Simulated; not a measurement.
# From HSE06 to G0W0: Ga6As5P (zincblende [001] superlattice)

Wanted: the gap of Ga6As5P (zincblende [001] superlattice) with a many-body correction, and the time that it takes.

Program: the unnamed code. Level of theory: HSE06, then G0W0 on it, plane waves, PAW. Results are calculated unless marked as measured.

### Step 1. Starting point

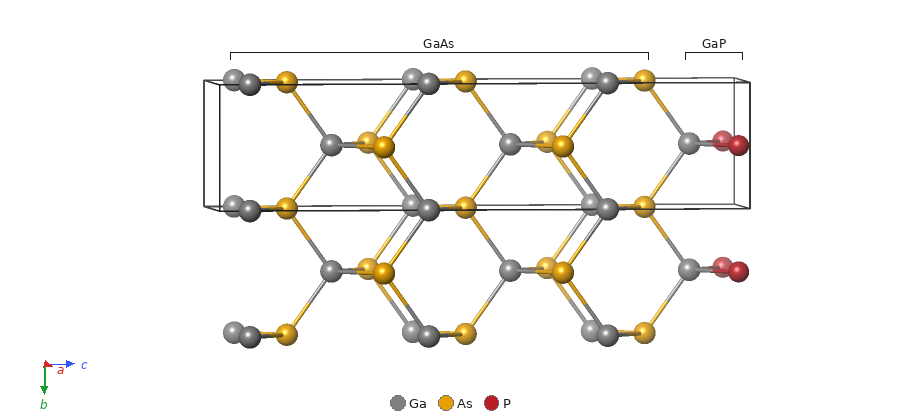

The cell as given, from the side, with the c axis across the page (gallium grey, arsenic orange, phosphorus red). 1×2×1 cells are drawn. Some periodic images of atoms are drawn too.

The cell holds 12 atoms: 6 Ga, 5 As and 1 P. Its edges and angles: a = 3.979 Å, b = 3.979 Å, c = 16.830 Å, α = 90.0°, β = 90.0°, γ = 90.0°. It derives from GaAs. Regions: GaAs, 10 atoms (5 Ga and 5 As); GaP, 2 atoms (1 Ga and 1 P). The structure's axis is c.

The structure was relaxed with PBEsol. The runs that relaxed it are not among those shown.

The logs state that the PAW files were generated under PBE.

### Step 2. The starting point: HSE06

HSE06 mixes in a quarter of exact exchange at short range.

This step: DFT, HSE06, plane waves, PAW; PAW set soft_1.

Input file input.yaml:

```yaml
crystal:
  lattice:
    - [3.9792939425, 0.0, 0.0]
    - [0.0, 3.9792939425, 0.0]
    - [0.0, 0.0, 16.8298138015]
  atoms:
    - { symbol: Ga, position: [0.0, 0.0, 0.0391723872] }
    - { symbol: As, position: [0.5, 0.0, 0.1234835605] }
    - { symbol: Ga, position: [0.5, 0.5, 0.2077061762] }
    - { symbol: As, position: [0.0, 0.5, 0.2920803439] }
    - { symbol: Ga, position: [0.0, 0.0, 0.3764446862] }
    - { symbol: As, position: [0.5, 0.0, 0.460813568] }
    - { symbol: Ga, position: [0.5, 0.5, 0.5451824498] }
    - { symbol: As, position: [0.0, 0.5, 0.6295467921] }
    - { symbol: Ga, position: [0.0, 0.0, 0.7139209597] }
    - { symbol: As, position: [0.5, 0.0, 0.7981435755] }
    - { symbol: Ga, position: [0.5, 0.5, 0.8824547487] }
    - { symbol: P, position: [0.0, 0.5, 0.960813568] }
kpoints:
  mp_grid: { grid: [4, 4, 2] }
  band_path:
    path:
      - [0.0, 0.0, 0.0]
      - [0.0, 0.5, 0.0]
      - [0.5, 0.5, 0.0]
      - [0.0, 0.0, 0.5]
      - [0.0, 0.5, 0.5]
      - [0.5, 0.5, 0.5]
    npoints: 1
hamiltonian:
  xc: hse06
  pseudopotentials: { kind: paw, paw: { folder: soft_1 } }
scf:
  occupations: { method: fixed }
  n_extra_bands: 8
output:
  eigenvalues: true
```

On the command line:

```sh
$ dft run input.yaml --threads 2 --pin off --max-ram 73728MiB --backend cuda --events-out ev --progress --plain --runs-dir out --devices 1 --max-vram 13GiB
```

Numbers of over 12 decimals in the logs are rounded to 6 here.

Log:

```text
scf.n_extra_bands = 8 over 79 filled bands (N_el = 158.0): the run solves 87 bands
GPUs: using 1 of 1 available (devices: 1).
Engine: dft, x86_64-unknown-linux-gnu
Pseudopotentials: kind: paw
Pseudopotential: Ga, paw, valence charge 13, recommended cutoff 420 eV (normal), soft_1/Ga.paw
Pseudopotential: As, paw, valence charge 15, recommended cutoff 420 eV (normal), soft_1/As.paw
Pseudopotential: P, paw, valence charge 5, recommended cutoff 420 eV (normal), soft_1/P.paw
Functional definition: HSE06
  parameter a = 0.25
  parameter omega = 0.11/bohr
  exchange = pbe_x - a*pbe_x_sr(omega) + a*exact_x_sr(omega)
  correlation = pbe_c
davidson cushion auto → on  (no smearing: the cushion is to keep the highest requested band from converging to the state above it; pin scf.eigensolver.cushion to override)
device memory: the entry about to start is reckoned to put 3.2 GiB on a device that reports 35.0 GiB free (of which the cap on the GPU budget leaves the run 13.0 GiB)
GPU FFT provider: cuFFT
GPU libraries: cuBLAS 13.8.2, cuFFT 12.4.0, cuSOLVER 12.3.4
Crystal: 12 atoms, lattice volume = 266.496 Å³
Basis set: ecut = 420 eV, 5225 PW (Γ)
Bands: 87, of which v1, the nominal top of the filled ones, is band 79 counted from 1 (78 counted from 0)
Symmetry: 8 space group operations
Space group: P-4m2 (ITA 115), of the structure as read, at distance tolerance 6.4e-5 Å
k-points: 12 of 32
Non-local potential: Ga, projectors of the file, l = 0: 2, l = 1: 2, l = 2: 3, l = 3: 1
Non-local potential: As, projectors of the file, l = 0: 2, l = 1: 2, l = 2: 3, l = 3: 1
Non-local potential: P, projectors of the file, l = 0: 2, l = 1: 2, l = 2: 1
PAW form: soft (Blöchl's): semilocal exchange-correlation on the pseudo side does not see the compensation charge
PAW frozen core: Ga, regenerated for the run's functional, and the local potential with it (the file was generated under x = pbe(κ = 0.804, μ = 0.219515), c = pbe(β = 0.066725))
PAW frozen core: As, regenerated for the run's functional, and the local potential with it (the file was generated under x = pbe(κ = 0.804, μ = 0.219515), c = pbe(β = 0.066725))
PAW frozen core: P, regenerated for the run's functional, and the local potential with it (the file was generated under x = pbe(κ = 0.804, μ = 0.219515), c = pbe(β = 0.066725))
PAW one-centre angular grid: Ga, 590 points (default); XC on 64 Gauss nodes
PAW one-centre angular grid: As, 590 points (default); XC on 64 Gauss nodes
PAW one-centre angular grid: P, 110 points (default); XC on 64 Gauss nodes
Initial density: superposition of atomic densities (chi_scale 0.1, normalization cell, long waves kept (reshape's long-wave potential 0.32 eV rms))
Initial wavefunctions: pseudopotential atomic-orbital guess
GPU buffer pool allocated for 87480 grid points (all kernels)
GPU transforms: local potential and band sums: pruned to the plane-wave sphere, on 27×27×120
Functional: x = pbe(κ = 0.804, μ = 0.219515), c = pbe(β = 0.066725), warm-up for x = pbe(κ = 0.804, μ = 0.219515) + 0.25 (exact − pbe) at short range (hse, ω = 0.207870 Å⁻¹), c = pbe(β = 0.066725); HSE06 as pw.x's `hse` composes it (authors' and Libxc's form: `xc: wpbeh`)
SCF iter   1: F=—  HF=-47738.331913 eV  |F-HF|=—  |Δ(HF+E_count)|=         —  Δρ=4.40e-2  dr2=3.88e0  ethr=1.00e-1  ⟨swp⟩=4.7  Hψ=2833  notcnv=0
preconditioner: auto → none  [insulator: Δε(μ)=0.548 eV  Ē_g=13.466 eV  n_scr=84 (ndim 8)  ℏωp=23.6 eV  f_vac=0.000]
SCF iter   2: F=—  HF=-47739.793735 eV  |F-HF|=—  |Δ(HF+E_count)|=    1.46e0  Δρ=2.35e-2  dr2=1.33e1  ethr=2.45e-3  ⟨swp⟩=6.7  Hψ=3125  notcnv=0  defer=3
SCF iter   3: F=—  HF=-47741.327694 eV  |F-HF|=—  |Δ(HF+E_count)|=    1.53e0  Δρ=2.72e-2  dr2=6.44e1  ethr=2.45e-3  ⟨swp⟩=6.1  Hψ=2735  notcnv=0  defer=7  recentre
SCF iter   4: F=—  HF=-47738.766597 eV  |F-HF|=—  |Δ(HF+E_count)|=    2.56e0  Δρ=1.14e-2  dr2=2.78e0  ethr=2.45e-3  ⟨swp⟩=4.6  Hψ=2475  notcnv=0  defer=2
SCF iter   5: F=—  HF=-47738.555735 eV  |F-HF|=—  |Δ(HF+E_count)|=   2.11e-1  Δρ=4.44e-3  dr2=9.48e-1  ethr=1.76e-3  ⟨swp⟩=2.2  Hψ=2308  notcnv=0
iter 6 solved again at ethr=4.65e-5 eV; its pass at ethr=6.00e-4 eV (dr2=7.35e-2 eV) is discarded
SCF iter   6: F=—  HF=-47738.449291 eV  |F-HF|=—  |Δ(HF+E_count)|=   1.06e-1  Δρ=1.87e-3  dr2=7.28e-2  ethr=4.65e-5  ⟨swp⟩=3.8  Hψ=4691  notcnv=0
SCF iter   7: F=—  HF=-47738.441115 eV  |F-HF|=—  |Δ(HF+E_count)|=   8.18e-3  Δρ=9.98e-4  dr2=1.48e-2  ethr=4.61e-5  ⟨swp⟩=2.6  Hψ=2312  notcnv=0  defer=1
SCF iter   8: F=—  HF=-47738.439665 eV  |F-HF|=—  |Δ(HF+E_count)|=   1.45e-3  Δρ=2.53e-4  dr2=2.91e-4  ethr=9.36e-6  ⟨swp⟩=3.7  Hψ=2452  notcnv=0
SCF iter   9: F=—  HF=-47738.439756 eV  |F-HF|=—  |Δ(HF+E_count)|=   9.08e-5  Δρ=1.83e-4  dr2=1.41e-4  ethr=1.84e-7  ⟨swp⟩=4.0  Hψ=3931  notcnv=0
[...]
SCF 1 stopped early in 11 iterations: F = -47738.439743 eV  dr2 = 1.05e-6
  greatest PAW one-centre occupation: 0.999 electrons in one spin orbital (limit 2), on the As atom at site 5 (counted from 0), in its partial waves of l = 2
device memory: the entry about to start is reckoned to put 4.3 GiB (of the 4.5 GiB reckoned in all, the device holds 0.1 GiB already) on a device that reports 31.3 GiB free (of which the cap on the GPU budget leaves the run 12.9 GiB)
GPU FFT provider: cuFFT
GPU libraries: cuBLAS 13.8.2, cuFFT 12.4.0, cuSOLVER 12.3.4
Initial density: handed on by an earlier stage of this run
Initial wavefunctions: those handed on with the density
GPU buffer pool allocated for 87480 grid points (all kernels)
GPU transforms: local potential and band sums: pruned to the plane-wave sphere, on 27×27×120
Functional: x = pbe(κ = 0.804, μ = 0.219515) + 0.25 (exact − pbe) at short range (hse, ω = 0.207870 Å⁻¹), c = pbe(β = 0.066725); HSE06 as pw.x's `hse` composes it (authors' and Libxc's form: `xc: wpbeh`)
Exchange kernel: α = 0.2500, screened, ω = 0.2079 Å⁻¹, Wigner–Seitz truncation, v(0) = 1038.4855 eV·Å³, q-mesh 4×4×2, nearest image of the exchange supercell L = 15.92 Å, pair-density grid 27×27×120, without the augmentation charges, whose exchange is taken in its separable form by FFT convolution over the k-point mesh (the finest that the files' search goes to), smooth part of the exact exchange by density-matrix convolution in up to 7.13 GiB of GPU memory as planned if the GPU has room (build and FFT work areas not counted)
Frozen-core exchange: fock
[...]
preconditioner: auto → none  [insulator: Δε(μ)=1.498 eV  Ē_g=15.873 eV  n_scr=84 (ndim 8)  ℏωp=23.6 eV  f_vac=0.067]
[...]
SCF iter   5: F=—  HF=-47748.351624 eV  |F-HF|=—  |Δ(HF+E_count)|=   1.68e-3  Δρ=4.01e-4  dr2=5.25e-4  ethr=6.63e-9  ⟨swp⟩=5.5  Hψ=4636  notcnv=0
SCF iter   6: F=—  HF=-47748.351528 eV  |F-HF|=—  |Δ(HF+E_count)|=   9.57e-5  Δρ=4.43e-5  dr2=2.38e-4  ethr=6.63e-9  ⟨swp⟩=4.8  Hψ=4137  notcnv=0
SCF iter   7: F=—  HF=-47748.352925 eV  |F-HF|=—  |Δ(HF+E_count)|=   1.40e-3  Δρ=2.20e-4  dr2=1.40e-4  ethr=6.63e-9  ⟨swp⟩=5.2  Hψ=4328  notcnv=0
SCF iter   8: F=-47748.352885 eV  HF=-47748.352885 eV  |F-HF|=1.11e-7  |Δ(HF+E_count)|=   4.01e-5  Δρ=1.78e-5  dr2=8.68e-6  ethr=6.63e-9  ⟨swp⟩=4.0  Hψ=3396  notcnv=0
SCF 2 stopped early in 8 iterations: F = -47748.352885 eV  dr2 = 8.68e-6
hybrid outer 1: dexx = +7.083e-2 eV, tail = 4.27e-4 eV
GPU FFT provider: cuFFT
GPU libraries: cuBLAS 13.8.2, cuFFT 12.4.0, cuSOLVER 12.3.4
GPU buffer pool allocated for 87480 grid points (all kernels)
GPU transforms: local potential and band sums: pruned to the plane-wave sphere, on 27×27×120
Exchange kernel: α = 0.2500, screened, ω = 0.2079 Å⁻¹, Wigner–Seitz truncation, v(0) = 1038.4855 eV·Å³, q-mesh 4×4×2, nearest image of the exchange supercell L = 15.92 Å, pair-density grid 27×27×120, without the augmentation charges, whose exchange is taken in its separable form by FFT convolution over the k-point mesh (the finest that the files' search goes to), smooth part of the exact exchange by density-matrix convolution in up to 7.13 GiB of GPU memory as planned if the GPU has room (build and FFT work areas not counted)
Frozen-core exchange: fock
SCF iter   1: F=—  HF=-47748.352596 eV  |F-HF|=—  |Δ(HF+E_count)|=         —  Δρ=7.24e-5  dr2=2.68e-5  ethr=1.35e-6  ⟨swp⟩=3.3  Hψ=2486  notcnv=0
preconditioner: auto → none  [insulator: Δε(μ)=1.601 eV  Ē_g=15.697 eV  n_scr=84 (ndim 8)  ℏωp=23.6 eV  f_vac=0.067]
SCF iter   2: F=—  HF=-47748.352667 eV  |F-HF|=—  |Δ(HF+E_count)|=   7.15e-5  Δρ=4.61e-5  dr2=5.59e-6  ethr=7.13e-9  ⟨swp⟩=5.4  Hψ=4291  notcnv=0  defer=1
SCF iter   3: F=—  HF=-47748.352666 eV  |F-HF|=—  |Δ(HF+E_count)|=   1.45e-6  Δρ=1.81e-5  dr2=3.44e-6  ethr=2.41e-9  ⟨swp⟩=3.0  Hψ=2693  notcnv=0
iter 4 solved again at ethr=3.22e-11 eV; its pass at ethr=3.44e-10 eV (dr2=5.08e-8 eV) is discarded
SCF iter   4: F=—  HF=-47748.352676 eV  |F-HF|=—  |Δ(HF+E_count)|=   1.03e-5  Δρ=5.41e-6  dr2=1.44e-7  ethr=3.22e-11  ⟨swp⟩=3.1  Hψ=5334  notcnv=0
SCF iter   5: F=-47748.352676 eV  HF=-47748.352676 eV  |F-HF|=3.81e-9  |Δ(HF+E_count)|=   4.52e-7  Δρ=1.02e-6  dr2=1.79e-8  ethr=3.21e-11  ⟨swp⟩=5.4  Hψ=3004  notcnv=0  defer=16
SCF 3 converged in 5 iterations: F = -47748.352676 eV  dr2 = 1.79e-8
hybrid outer 2: dexx = +1.253e-5 eV, tail = 3.65e-7 eV, Δε = 3.83e-3 eV (about 1.06e-4 eV left of the loop's levels)
the search or the solves at the SCF's close seem to have found levels that the self-consistency loop had missed (the run counts 1). By its estimate they hold under 1e-12 electrons; where the run keeps them, the occupations were computed again with them
device memory: the entry about to start is reckoned to put 1.6 GiB on a device that reports 41.4 GiB free (of which the cap on the GPU budget leaves the run 13.0 GiB)
NSCF: frozen V_eff on 6 k-points
hybrid SCF converged: 2 outer / 13 inner (+11 warm-up), last move |dexx| = 1.25e-5 eV, tail = 3.65e-7 eV
Stability not checked: this state was not tested for a lower state beside it, because the functional holds exact exchange (a hybrid, or Hartree-Fock), whose exchange loop this test does not read (fock_operator; see scf.lower_state_search)
Free energy (F): -47748.352610 eV
Frozen-core exchange: fock
Harris-Foulkes:  -47748.352610 eV  (|F-HF|=3.81e-9)
Internal energy: -47748.352610 eV  (E = F + TS)
E sigma→0 (E₀):  -47748.352610 eV
Fermi energy:    7.403190 eV
--- Per-component energies (eV) ---
  E_band       = -2072.159806
  E_kinetic    = 1221.050425
  E_local      = -20867.993955  (includes V_loc(G=0)·N_el)
  E_nonlocal   = -2493.712235
  E_hartree    = 12156.342142
  E_xc         = -650.378707
  E_vxc        = -615.668304  (∫ρ·V_xc dr)
  E_exx        = -603.139915  (= α·E_x^exact, valence–valence)
  E_paw        = -22144.667083  (= ΣΔE_a)
  E_vpaw       = -2422.240948  (= ΣTr[D̂ρ^β])
  E_aug_tail   = -0.001294  (compensation charges beyond the density's cutoff)
  E_ewald      = -14362.648658
  E_core_change = -3.203330  (= ΣΔE_core)
  E_smearing   = -0.000000  (= −TS)
  E_closure    = -0.000000  (closes the sum)
  Σ components = -47748.352610   (vs F -47748.352610, Δ=0.00e0)
--- Band table (eV; the first three rows and the last of 12) ---
  k-point 0: bands = [... 75 lower, 6.3767, 7.3883, 7.3883, 7.4032, 9.0052, 9.4509, 9.4583, 9.6851, ... 4 higher]
  k-point 1: bands = [... 75 lower, 6.9600, 6.9600, 7.1114, 7.1114, 9.3742, 9.4157, 9.8916, 10.0163, ... 4 higher]
  k-point 2: bands = [... 75 lower, 6.4720, 6.5242, 6.5659, 7.0973, 9.7807, 9.8505, 10.0405, 10.4348, ... 4 higher]
  k-point 11: bands = [... 75 lower, 4.2517, 4.2817, 4.3143, 4.3376, 9.8961, 10.0254, 10.0451, 10.1858, ... 4 higher]
```

Wall time 60 s (1 × NVIDIA H100 80GB HBM3 (shared by 6 runs) with 2 threads of AMD EPYC 7R13 (Zen 3), shared host); peak memory 2.1 GiB.

In the SCF lines HF is the Harris–Foulkes energy and dr2 the Hartree energy of the density residual, in eV; the loop may stop once dr2 is under the threshold and the program's other checks hold. Hψ counts applications of the Hamiltonian.

This step gave:

```yaml
gap: 1.602 eV
valence_top_at: Γ
conduction_bottom_at: Γ
least_direct_gap: 1.602 eV
exact_exchange_fraction: 0.25
```

Over mesh and listed points the gap is 1.602 eV, direct, at k = Γ.

(Continued in part 2 of 2.)

[Paths, hosts, dates, memory and timing lines, banners, echoed tables and standing remarks are left out of the program output.]

[Logs are printed without paths, hosts, clocks, repeated set-up lines and the standing remarks that a program may print on its own settings, such as how far it seeks lower states.]

[Runs of the session that timed out or met a known fault of the program may be left out.]

[Cells called generated may have been cut or substituted from an entry of the Crystallography Open Database or the Materials Project.]

[Hosts, paths, dates, database ids (printed as entryN), source tags and the programs' standing remarks are cut or masked in the printed files.]

[Where an RPA ε∞ is given, it is that of the G0W0 mesh and is not shown converged in it. Names of k-points follow the symmetry that the program found, which can be lower than the space group named. Band edges on a path are those of the sampled points; other points can move an edge, and change direct to indirect where valleys lie close.]

[Hybrid gaps are those of their k-mesh and are not shown converged in it.]
